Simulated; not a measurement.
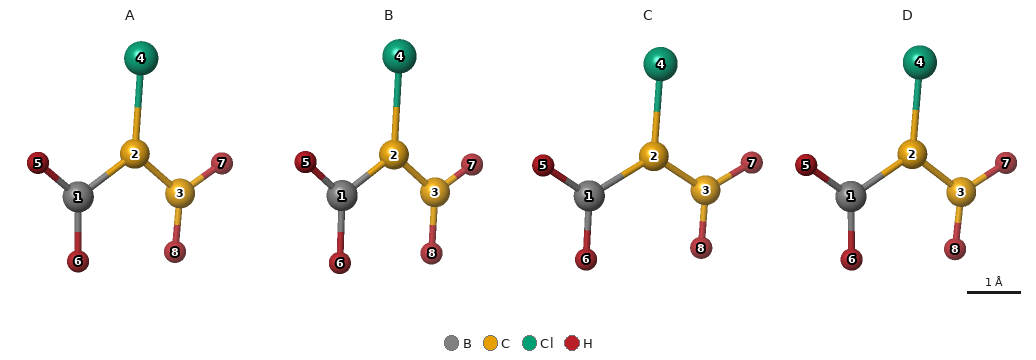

4 geometries from one relaxation of C2H4BCl, in shuffled order. A ball-and-stick model, seen at a tilt.



Method: RKS PBE-D4/def2-SVP. Settings: force threshold 0.03 eV/Å; at most 250 steps.

Order the frames from highest to lowest energy.

B, A, D, C. They are steps 0, 1, 2, 5, at +4.242 eV, +1.089 eV, +0.143 eV relative to the last. H5 moves most after the best rigid fit: 0.47 Å. By element the largest moves are H 0.47 Å, B 0.26 Å, C 0.25 Å, Cl 0.16 Å. Among the contacts that change: B1–C3 2.037 → 2.545 Å, B1–C2 1.325 → 1.547 Å, C3–H7 0.929 → 1.102 Å, C2–C3 1.207 → 1.359 Å. Among the angles between lasting bonds that change: B1–C2–C3 107.1° → 122.2°, C2–B1–H5 107.1° → 122.1°, C2–C3–H7 108.6° → 122.9°. Over 5 geometry steps the energy falls by 4.242 eV. The largest force component goes from 10 to 0.021 eV/Å. The run took 7 s on 2 threads of Intel Xeon 6975P-C, on a shared host.
